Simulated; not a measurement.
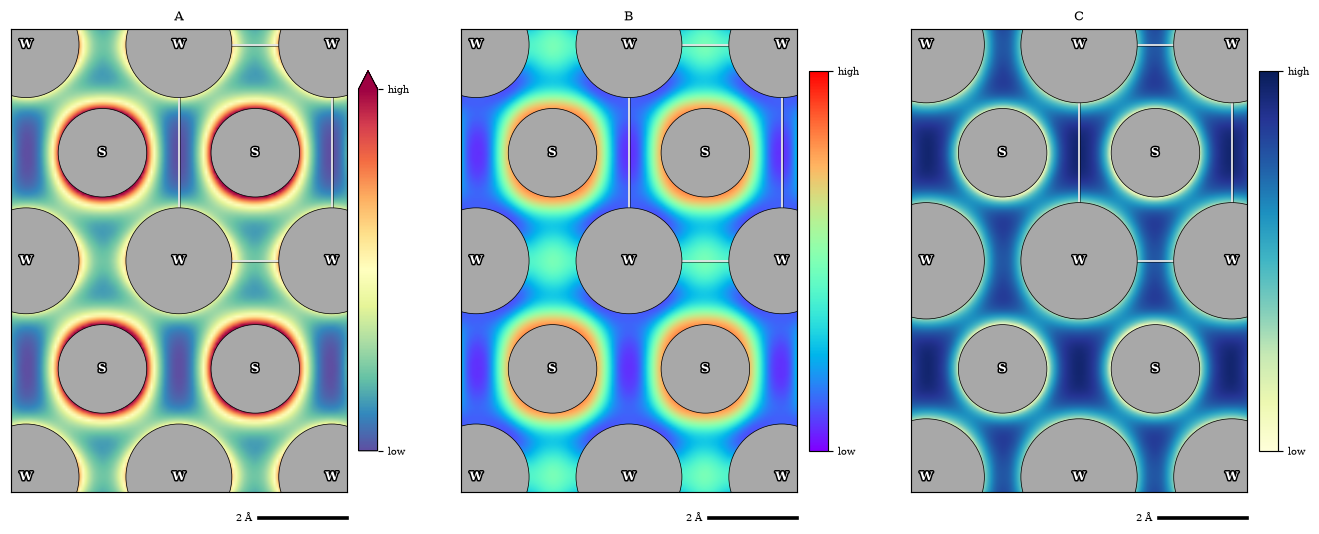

WS: 3 fields on the (011) plane of the conventional cell, with unlabelled colour scales. Grey discs cover the atomic cores.

Space group Pm-3m; a cell that goes back to a database of computed crystals (as listed there, or changed since), not necessarily the ambient phase; a generated structure, not necessarily the stable one; computed pressure about −39 GPa in this cell.

The calculation used Kohn-Sham DFT of a periodic cell, PBE0, built-in PAW.

**Match the panels to the quantities (electron localisation function, electrostatic potential energy of an electron and valence pseudo-density).**

Panel A: valence pseudo-density. Panel B: electron localisation function. Panel C: electrostatic potential energy of an electron (low next to the atoms, rising into the space between them). From the grid: W–S (2.98 Å): ρ is about 0.21 e/Å³ halfway; the ELF peaks at about 0.85 in the valence shell of S, 0.8 Å from its nucleus, and is about 0.30 at the midpoint.

Run time: the PBE0 single point behind this (2 atoms in its input) took 51 s on one NVIDIA H100 GPU, with 2 threads of AMD EPYC 7R13 (Zen 3). The host was shared, and the program was a development build.
